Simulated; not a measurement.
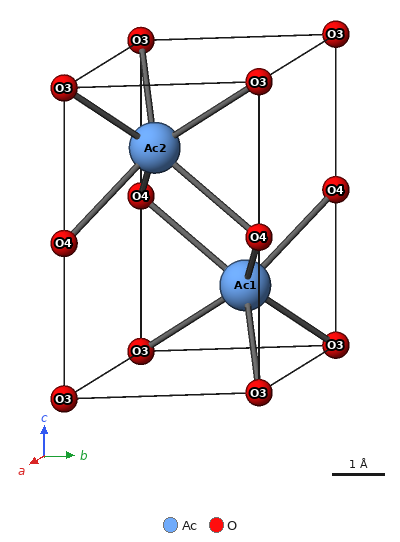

The structure as given in the input (ball-and-stick view of the cell of the calculation, seen slightly off an axis; atoms are numbered from 1 in the order of the input). Near neighbours in the crystal (not all of them lie inside the picture): Ac has 6 O at 2.70 Å; O has 6 Ac at 2.70 Å.

Run report: AcO, geometry relaxation

- system: AcO (P6₃/mmc, 4 atoms in the cell)
- method: DFT PBEsol, scalar-relativistic, plane waves, PAW, no spin polarisation

The structure was built on a prototype by a generator; it need not be a known phase. It belongs to a series of runs on one base structure; here: volume 19.574 Å³/atom. Figures and captions count atoms from 1; the log counts them from 0 in places.

The input
```yaml
crystal:
  lattice:
    - [3.8049531928, 0.0, 0.0]
    - [-1.9024765964, 3.2951861251, 0.0]
    - [0.0, 0.0, 6.2446108413]
  atoms:
    - { symbol: Ac, position: [0.3333333333, 0.6666666667, 0.25] }
    - { symbol: Ac, position: [0.6666666667, 0.3333333333, 0.75] }
    - { symbol: O, position: [0.0, 0.0, 0.0] }
    - { symbol: O, position: [0.0, 0.0, 0.5] }
basis:
  ecutwfc: 600
  ecutrho_ratio: 5
kpoints:
  mp_grid: { grid: [6, 6, 4] }
hamiltonian:
  xc: pbesol
scf:
  occupations: { method: gaussian, width: 0.05 }
output:
  forces: true
  stress: true
  eigenvalues: true
relax:
  f_tol: 0.01
  max_steps: 40
  cell: { stress_tol: 0.1, fix: [volume] }
```

Launched with:
```bash
dft run input.yaml --threads 4 --pin off --max-ram 4096MiB --backend cpu --events-out ev --progress --plain --runs-dir out
```

What the program printed
```
Engine: dft, x86_64-unknown-linux-gnu
Pseudopotentials: kind: paw
Pseudopotential: Ac, paw, valence charge 21, recommended cutoff 590 eV (normal), Ac.paw
Pseudopotential: O, paw, valence charge 6, recommended cutoff 420 eV (normal), O.paw
Functional definition: PBEsol
  exchange = pbesol_x
  correlation = pbesol_c
Crystal: 4 atoms, lattice volume = 78.295 Å³
Basis set: ecut = 600 eV, 2623 PW (Γ), exchange–correlation on 72×72×120 points (8 copies of the dense FFT grid, shifted against one another)
Bands: 33, of which v1, the nominal top of the filled ones, is band 27 counted from 1 (26 counted from 0)
Symmetry: 24 space group operations
Space group: P63/mmc (ITA 194), of the structure as read, at distance tolerance 4.3e-5 Å
k-points: 21 of 144
Non-local potential: Ac, projectors of the file, l = 0: 3, l = 1: 3, l = 2: 3, l = 3: 3
Non-local potential: O, projectors of the file, l = 0: 2, l = 1: 2, l = 2: 1
PAW form: soft (Blöchl's): semilocal exchange-correlation on the pseudo side does not see the compensation charge
PAW frozen core: Ac, regenerated for the run's functional, and the local potential with it (the file was generated under x = pbe(κ = 0.804, μ = 0.2195149727645171), c = pbe(β = 0.06672455060314922))
PAW frozen core: O, regenerated for the run's functional, and the local potential with it (the file was generated under x = pbe(κ = 0.804, μ = 0.2195149727645171), c = pbe(β = 0.06672455060314922))
PAW one-centre angular grid: Ac, 590 points (default); XC on 64 Gauss nodes
PAW one-centre angular grid: O, 110 points (default); XC on 64 Gauss nodes
Initial density: superposition of atomic densities (chi_scale 0.1, normalization cell, long waves kept (reshape's long-wave potential 0.00 eV rms))
Initial wavefunctions: pseudopotential atomic-orbital guess
Functional: x = pbesol(κ = 0.804, μ = 0.12345679012345678), c = pbesol(β = 0.046)
SCF iter   1: F=—  HF=-32847.029495 eV  |F-HF|=—  |Δ(HF+E_count)|=         —  Δρ=1.46e-1  dr2=1.71e1  ethr=3.10e-3  ⟨swp⟩=11.6  Hψ=3986  notcnv=0
preconditioner: auto → Resta (q_TF=auto, 2.564 Å⁻¹)  ε∞=4.6  [insulator: Δε(μ)=0.062 eV  Ē_g=12.139 eV  σ=0.050 eV  W_gap=0.57  n_scr=22 (ndim 8)  ℏωp=23.0 eV  f_vac=0.000  D(μ)=4.01/eV (n_scr^D=36)  ε∞_Penn≈4.6]
SCF iter   2: F=—  HF=-32843.906035 eV  |F-HF|=—  |Δ(HF+E_count)|=    3.12e0  Δρ=2.26e-2  dr2=5.58e-1  ethr=3.10e-3  ⟨swp⟩=4.4  Hψ=1600  notcnv=0  defer=31
SCF iter   3: F=—  HF=-32843.814347 eV  |F-HF|=—  |Δ(HF+E_count)|=   9.17e-2  Δρ=9.74e-3  dr2=8.32e-2  ethr=1.03e-3  ⟨swp⟩=3.8  Hψ=1148  notcnv=0  defer=31
SCF iter   4: F=—  HF=-32843.796149 eV  |F-HF|=—  |Δ(HF+E_count)|=   1.82e-2  Δρ=1.43e-3  dr2=9.57e-4  ethr=1.54e-4  ⟨swp⟩=3.9  Hψ=1248  notcnv=0  defer=31
SCF iter   5: F=—  HF=-32843.796489 eV  |F-HF|=—  |Δ(HF+E_count)|=   3.40e-4  Δρ=3.71e-4  dr2=8.47e-5  ethr=1.77e-6  ⟨swp⟩=2.8  Hψ=1250  notcnv=0  defer=31
SCF iter   6: F=—  HF=-32843.796476 eV  |F-HF|=—  |Δ(HF+E_count)|=   1.32e-5  Δρ=4.05e-5  dr2=9.61e-7  ethr=1.57e-7  ⟨swp⟩=2.1  Hψ=1008  notcnv=0  defer=31
SCF iter   7: F=-32843.796476 eV  HF=-32843.796476 eV  |F-HF|=2.86e-8  |Δ(HF+E_count)|=   2.46e-7  Δρ=1.03e-5  dr2=7.16e-8  ethr=1.85e-10  ⟨swp⟩=15.5  Hψ=4282  notcnv=0
SCF 1 converged in 7 iterations: F = -32843.796476 eV  dr2 = 7.16e-8
  greatest PAW one-centre occupation: 0.994 electrons in one spin orbital (limit 2), on the Ac atom at site 1 (counted from 0), in its partial waves of l = 2
relax step   1: F+E_penalty+E_count = -32843.79647633 eV  Δ(F+E_penalty+E_count) = +0.000e0 eV  max|allowed force component| = 1.897e-16 eV/Å  Δτ_max = 0.0000 Å  P = -1.586 GPa  Ω = 78.295 Å³  fix = [volume]  reactions: volume -1.586 GPa  (7 SCF iters, dr2 threshold 1.00e-7 eV, accepted)
Basis set: ecut = 600 eV, 2635 PW (Γ), exchange–correlation on 72×72×120 points (8 copies of the dense FFT grid, shifted against one another)
Initial density: handed on by an earlier stage of this run
Initial wavefunctions: those handed on with the density
iter 1 solved again at ethr=9.74e-7 eV; its pass at ethr=3.10e-3 eV (dr2=5.26e-4 eV) is discarded
SCF iter   1: F=—  HF=-32843.796344 eV  |F-HF|=—  |Δ(HF+E_count)|=         —  Δρ=7.43e-4  dr2=5.57e-4  ethr=9.74e-7  ⟨swp⟩=2.5  Hψ=4571  notcnv=0
preconditioner: auto → Resta (q_TF=auto, 2.564 Å⁻¹)  ε∞=4.2  [insulator: Δε(μ)=0.067 eV  Ē_g=12.936 eV  σ=0.050 eV  W_gap=0.64  n_scr=22 (ndim 8)  ℏωp=23.0 eV  f_vac=0.000  D(μ)=3.45/eV (n_scr^D=34)  ε∞_Penn≈4.2]
SCF iter   2: F=—  HF=-32843.796224 eV  |F-HF|=—  |Δ(HF+E_count)|=   1.20e-4  Δρ=4.15e-4  dr2=1.88e-4  ethr=9.74e-7  ⟨swp⟩=1.1  Hψ=695  notcnv=0
SCF iter   3: F=—  HF=-32843.796161 eV  |F-HF|=—  |Δ(HF+E_count)|=   6.23e-5  Δρ=8.06e-5  dr2=3.70e-6  ethr=3.48e-7  ⟨swp⟩=2.1  Hψ=965  notcnv=0
SCF iter   4: F=—  HF=-32843.796161 eV  |F-HF|=—  |Δ(HF+E_count)|=   2.35e-8  Δρ=5.70e-5  dr2=2.07e-6  ethr=6.86e-9  ⟨swp⟩=2.0  Hψ=1052  notcnv=0
SCF iter   5: F=-32843.796161 eV  HF=-32843.796161 eV  |F-HF|=3.78e-9  |Δ(HF+E_count)|=   3.71e-7  Δρ=6.51e-6  dr2=2.15e-8  ethr=3.70e-10  ⟨swp⟩=6.3  Hψ=3748  notcnv=0
SCF 2 converged in 5 iterations: F = -32843.796161 eV  dr2 = 2.15e-8
relax step   2: F+E_penalty+E_count = -32843.79616097 eV  Δ(F+E_penalty+E_count) = +3.154e-4 eV  max|allowed force component| = 1.758e-16 eV/Å  Δτ_max = 0.0000 Å  P = -1.653 GPa  Ω = 78.295 Å³  energy of the carried Pulay correction = -1.737e-7 eV  fix = [volume]  (5 SCF iters, dr2 threshold 2.00e-7 eV, rejected (line search))
iter 1 solved again at ethr=2.25e-7 eV; its pass at ethr=3.10e-3 eV (dr2=1.22e-4 eV) is discarded
SCF iter   1: F=—  HF=-32843.796825 eV  |F-HF|=—  |Δ(HF+E_count)|=         —  Δρ=4.43e-4  dr2=1.97e-4  ethr=2.25e-7  ⟨swp⟩=3.0  Hψ=4506  notcnv=0
preconditioner: auto → Resta (q_TF=auto, 2.564 Å⁻¹)  ε∞=4.2  [insulator: Δε(μ)=0.057 eV  Ē_g=12.943 eV  σ=0.050 eV  W_gap=0.57  n_scr=22 (ndim 8)  ℏωp=23.0 eV  f_vac=0.000  D(μ)=4.04/eV (n_scr^D=36)  ε∞_Penn≈4.2]
SCF iter   2: F=—  HF=-32843.796783 eV  |F-HF|=—  |Δ(HF+E_count)|=   4.23e-5  Δρ=2.45e-4  dr2=6.44e-5  ethr=2.25e-7  ⟨swp⟩=1.8  Hψ=774  notcnv=0
SCF iter   3: F=—  HF=-32843.796761 eV  |F-HF|=—  |Δ(HF+E_count)|=   2.22e-5  Δρ=3.78e-5  dr2=8.80e-7  ethr=1.19e-7  ⟨swp⟩=2.0  Hψ=963  notcnv=0
SCF iter   4: F=—  HF=-32843.796762 eV  |F-HF|=—  |Δ(HF+E_count)|=   1.53e-6  Δρ=3.67e-5  dr2=8.80e-7  ethr=1.63e-9  ⟨swp⟩=2.0  Hψ=1049  notcnv=0
SCF iter   5: F=—  HF=-32843.796762 eV  |F-HF|=—  |Δ(HF+E_count)|=   1.72e-7  Δρ=3.00e-6  dr2=4.22e-9  ethr=1.63e-9  ⟨swp⟩=2.0  Hψ=996  notcnv=0
SCF iter   6: F=-32843.796762 eV  HF=-32843.796762 eV  |F-HF|=4.37e-11  |Δ(HF+E_count)|=   2.89e-9  Δρ=4.74e-7  dr2=9.62e-11  ethr=1.00e-12  ⟨swp⟩=5.4  Hψ=3851  notcnv=0
SCF 3 converged in 6 iterations: F = -32843.796762 eV  dr2 = 9.62e-11
relax step   3: F+E_penalty+E_count = -32843.79676224 eV  Δ(F+E_penalty+E_count) = -2.859e-4 eV  max|allowed force component| = 2.591e-16 eV/Å  Δτ_max = 0.0000 Å  P = -1.610 GPa  Ω = 78.295 Å³  energy of the carried Pulay correction = -6.992e-8 eV  fix = [volume]  reactions: volume -1.610 GPa  (6 SCF iters, accepted)
Initial wavefunctions: pseudopotential atomic-orbital guess (no wavefunctions were taken with the density)
iter 1 solved again at ethr=4.50e-9 eV; its pass at ethr=3.10e-3 eV (dr2=2.43e-6 eV) is discarded
SCF iter   1: F=—  HF=-32843.796762 eV  |F-HF|=—  |Δ(HF+E_count)|=         —  Δρ=5.00e-5  dr2=2.29e-8  ethr=4.50e-9  ⟨swp⟩=5.9  Hψ=6349  notcnv=0
preconditioner: auto → Resta (q_TF=auto, 2.564 Å⁻¹)  ε∞=4.2  [insulator: Δε(μ)=0.058 eV  Ē_g=12.943 eV  σ=0.050 eV  W_gap=0.58  n_scr=22 (ndim 8)  ℏωp=23.0 eV  f_vac=0.000  D(μ)=3.98/eV (n_scr^D=36)  ε∞_Penn≈4.2]
SCF iter   2: F=—  HF=-32843.796756 eV  |F-HF|=—  |Δ(HF+E_count)|=   5.55e-6  Δρ=2.52e-5  dr2=5.87e-9  ethr=4.25e-11  ⟨swp⟩=2.0  Hψ=1108  notcnv=0
SCF iter   3: F=—  HF=-32843.796757 eV  |F-HF|=—  |Δ(HF+E_count)|=   8.90e-7  Δρ=8.80e-7  dr2=4.98e-10  ethr=1.09e-11  ⟨swp⟩=1.5  Hψ=721  notcnv=0
SCF iter   4: F=-32843.796757 eV  HF=-32843.796757 eV  |F-HF|=7.28e-12  |Δ(HF+E_count)|=  6.55e-11  Δρ=1.10e-7  dr2=7.14e-12  ethr=1.00e-12  ⟨swp⟩=8.6  Hψ=3563  notcnv=0
SCF 4 converged in 4 iterations: F = -32843.796757 eV  dr2 = 7.14e-12
relax step   4: F+E_penalty+E_count = -32843.79675713 eV  Δ(F+E_penalty+E_count) = +5.109e-6 eV  max|allowed force component| = 2.359e-16 eV/Å  Δτ_max = 0.0000 Å  P = -1.610 GPa  Ω = 78.295 Å³  fix = [volume]  reactions: volume -1.610 GPa  stress off target by 6.65e-3 GPa on what of the cell is left free  SCF on the basis re-selected at this cell (its energy is not comparable with the rows above)  (4 SCF iters)
```

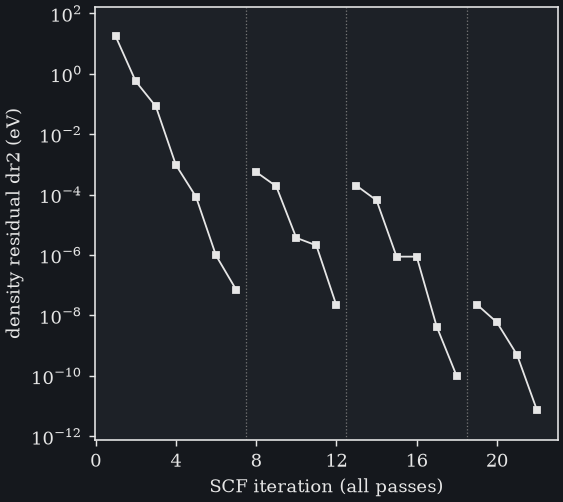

Convergence of the self-consistent field: density residual dr2 against the SCF iteration. The dotted lines part the SCF passes of the relaxation: geometry steps, rejected trials and re-solves on a re-selected basis. The passes take 7, 5, 6 and 4 iterations.

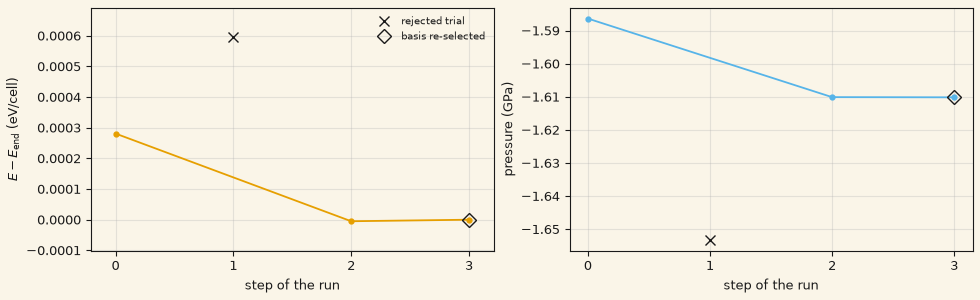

Progress of the relaxation, step by step (the first geometry is step 0 here and step 1 in the log). No atom moves by more than 0.005 Å relative to the cell. The space group stays P6_3/mmc (No. 194). Over 2 geometry steps the energy falls by 0.3 meV per cell of the calculation. All forces vanish by symmetry, so only the cell relaxes. The pressure goes from −1.59 to −1.61 GPa. The line search rejected the trial step at point 1 (counted from 0) and went back. A last SCF at the same geometry on a re-selected plane-wave basis shifts the energy by +0.0 meV per cell of the calculation. (Atoms are counted from 1 in the order of the input.)

```
basis re-selected at this cell: Δ(F+E_penalty+E_count) = +5.109e-6 eV, ΔP = -0.000 GPa vs the last step (what re-selecting the basis moved, of the pressure what is left beyond the Pulay correction that the steps carried, after the strain that the cell walked since its last selection, with what the two solves' SCF thresholds leave and, on support functions, any second-order correction that the steps lacked; it is no measure of the basis error at this ecutwfc). This SCF's stress stands 6.65e-3 GPa from its target on what of the cell is left free (relax.cell.stress_tol is 1.00e-1 GPa) and its largest allowed force component is 2.36e-16 eV/Å (relax.f_tol is 1.00e-2 eV/Å): within both
SCF converged after 4 iterations
Free energy (F): -32843.796757 eV
Harris-Foulkes:  -32843.796757 eV  (|F-HF|=7.28e-12)
Internal energy: -32843.791785 eV  (E = F + TS)
E sigma→0 (E₀):  -32843.794271 eV
Entropy (-TS):   -0.004972 eV (-1.243 meV/atom)
Fermi energy:    16.820228 eV
--- Per-component energies (eV) ---
  E_band       = -1035.182619
  E_kinetic    = 1147.321913
  E_local      = -6329.612879  (includes V_loc(G=0)·N_el)
  E_nonlocal   = 1365.563298
  E_hartree    = 2182.952024
  E_xc         = -1376.660835
  E_vxc        = -639.248500  (∫ρ·V_xc dr)
  E_paw        = -23262.032875  (= ΣΔE_a)
  E_vpaw       = -945.112162  (= ΣTr[D̂ρ^β])
  E_aug_tail   = 0.001681  (compensation charges beyond the density's cutoff)
  E_ewald      = -6571.870305
  E_core_change = 0.546194  (= ΣΔE_core)
  E_smearing   = -0.004972  (= −TS)
  E_closure    = 0.000000  (closes the sum)
  Σ components = -32843.796757   (vs F -32843.796757, Δ=0.00e0)
--- Forces (eV/Å), atoms counted from 1 ---
  atom   1  Ac     0.00000000     0.00000000    -0.00000000
  atom   2  Ac     0.00000000    -0.00000000     0.00000000
  atom   3  O     -0.00000000     0.00000000     0.00000000
  atom   4  O      0.00000000     0.00000000     0.00000000
  max |Σ_I F_I| component: 9.25e-17 eV/Å
--- Stress (GPa, compression-positive) ---
       -1.606826      -0.000000       0.000000
        0.000000      -1.606826      -0.000000
        0.000000      -0.000000      -1.616805
  P = ⅓ Tr σ = -1.6102 GPa (-16.102 kbar)
--- Band table (eV; the first three rows and the last of 21) ---
  k-point 0: bands = ["-57.4976", "-57.4976", "-57.4971", "-57.4971", "-57.4881", "-57.4878", "-57.4694", "-57.4694", "-57.4694", "-57.4694", "-18.6473", "-18.4504", "-3.0668", "-2.1543", "2.2457", "2.2457", "2.3128", "2.3418", "2.4091", "2.4091", "10.3740", "11.8430", "11.8430", "11.8781", "11.8781", "13.1390", "15.2575", "16.4669", "17.8868", "18.6112", "18.6112", "19.2162", "19.2162"]
  k-point 1: bands = ["-57.4975", "-57.4975", "-57.4971", "-57.4971", "-57.4881", "-57.4879", "-57.4694", "-57.4694", "-57.4694", "-57.4694", "-18.6192", "-18.4800", "-2.9315", "-2.2845", "2.2699", "2.2699", "2.2917", "2.3077", "2.3855", "2.3855", "10.6697", "11.8261", "11.8261", "11.8497", "11.8497", "12.5153", "15.9744", "16.6401", "18.0767", "18.8609", "18.8609", "19.4510", "19.4510"]
  k-point 2: bands = ["-57.4973", "-57.4973", "-57.4973", "-57.4973", "-57.4880", "-57.4880", "-57.4694", "-57.4694", "-57.4694", "-57.4694", "-18.5504", "-18.5504", "-2.6058", "-2.6058", "2.2727", "2.2727", "2.3280", "2.3280", "2.3280", "2.3280", "11.4714", "11.4714", "11.8156", "11.8156", "11.8156", "11.8156", "16.8738", "16.8738", "18.7990", "18.7990", "19.4031", "19.4031", "19.4031"]
  k-point 20: bands = ["-57.4975", "-57.4975", "-57.4975", "-57.4975", "-57.4876", "-57.4876", "-57.4689", "-57.4689", "-57.4689", "-57.4689", "-18.4053", "-18.4053", "-2.6746", "-2.6746", "0.6660", "0.6660", "2.0973", "2.0973", "2.1194", "2.1194", "10.8830", "10.8830", "12.2633", "12.2633", "13.1918", "13.1918", "17.8710", "17.8710", "18.0462", "18.0462", "20.4100", "20.4100", "21.0102"]
--- Relaxed structure (3 steps of the walk, 2 accepted, 1 SCFs on fresh bases) ---
  F+E_penalty+E_count = -32843.79675713 eV   max|allowed force component| = 2.359e-16 eV/Å   (the final SCF, on the basis selected at the relaxed cell)
  cell:  # Å, volume = 78.2951 Å³
    - [3.8100595250096663, 0.0, 7.137295534461339e-36]
    - [-1.9050297625048331, 3.2996083385892425, -3.5686477672306696e-36]
    - [1.1713582484249164e-35, 0.0, 6.22788370638632]
  atoms:
    - { symbol: Ac, position: [0.3333333333333333, 0.6666666666666667, 0.25] }
    - { symbol: Ac, position: [0.6666666666666667, 0.3333333333333333, 0.75] }
    - { symbol: O, position: [-3.163524370111967e-36, 0.0, -2.0770853031446032e-36] }
    - { symbol: O, position: [1.0545081233706558e-36, 0.0, 0.5] }
```

Trajectory as extended XYZ (Å, eV, eV/Å), 4 frames, from step=1 to step=4
```
4
Lattice="3.8050 0.0000 0.0000 -1.9025 3.2952 0.0000 0.0000 0.0000 6.2446" Properties=species:S:1:pos:R:3:forces:R:3 step=1 energy=-32843.79648 pressure_GPa=-1.59
Ac    0.0000    2.1968    1.5612    0.0000   0.0000   0.0000
Ac    1.9025    1.0984    4.6835    0.0000   0.0000   0.0000
O     0.0000    0.0000    0.0000    0.0000   0.0000   0.0000
O     0.0000    0.0000    3.1223    0.0000   0.0000   0.0000
4
Lattice="3.8177 0.0000 0.0000 -1.9088 3.3062 0.0000 0.0000 0.0000 6.2031" Properties=species:S:1:pos:R:3:forces:R:3 step=2 energy=-32843.79616 pressure_GPa=-1.65 accepted=F
Ac    0.0000    2.2041    1.5508    0.0000   0.0000   0.0000
Ac    1.9088    1.1021    4.6523    0.0000   0.0000   0.0000
O     0.0000    0.0000    0.0000    0.0000   0.0000   0.0000
O     0.0000    0.0000    3.1015    0.0000   0.0000   0.0000
4
Lattice="3.8101 0.0000 0.0000 -1.9050 3.2996 0.0000 0.0000 0.0000 6.2279" Properties=species:S:1:pos:R:3:forces:R:3 step=3 energy=-32843.79676 pressure_GPa=-1.61
Ac    0.0000    2.1997    1.5570    0.0000   0.0000   0.0000
Ac    1.9050    1.0999    4.6709    0.0000   0.0000   0.0000
O     0.0000    0.0000    0.0000    0.0000   0.0000   0.0000
O     0.0000    0.0000    3.1139    0.0000   0.0000   0.0000
4
Lattice="3.8101 0.0000 0.0000 -1.9050 3.2996 0.0000 0.0000 0.0000 6.2279" Properties=species:S:1:pos:R:3:forces:R:3 step=4 energy=-32843.79676 pressure_GPa=-1.61
Ac    0.0000    2.1997    1.5570    0.0000   0.0000   0.0000
Ac    1.9050    1.0999    4.6709    0.0000   0.0000   0.0000
O     0.0000    0.0000    0.0000    0.0000   0.0000   0.0000
O     0.0000    0.0000    3.1139    0.0000   0.0000   0.0000
```

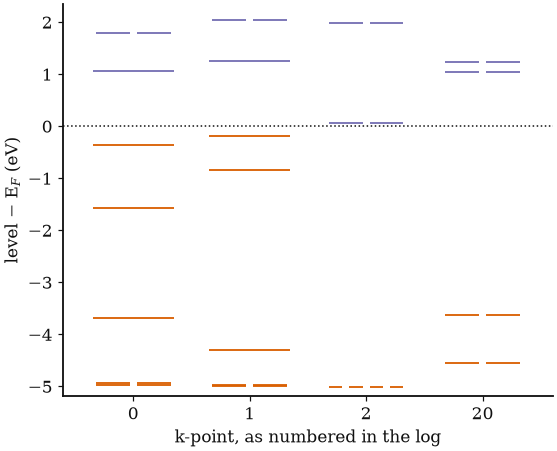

Kohn–Sham levels near the Fermi level (dotted) at the few k-points that the log prints; levels within 0.02 eV of each other stand side by side. The system is metallic on the full mesh.

Summary

```tsv
quantity	value
outcome	converged
space group (tolerance 0.01 Å)	P6₃/mmc (194)
electrons treated	54
free energy	−32843.7968 eV
Fermi energy	16.820 eV
gap on the k-point mesh	none (metallic)
pressure	−1.61 GPa
final volume	78.30 Å³
largest force (length of the vector) at the end	under 0.001 eV/Å
final cell	a = 3.810 Å, b = 3.810 Å, c = 6.228 Å, α = 90.00°, β = 90.00°, γ = 120.00°
hardware	4 threads of Intel Xeon (Granite Rapids), 192 GiB of memory available, shared host
wall time	4.7 s (CPU time 17 s)
peak memory	0.66 GiB
```

Remarks

Spin–orbit coupling is left out, which matters for Ac.
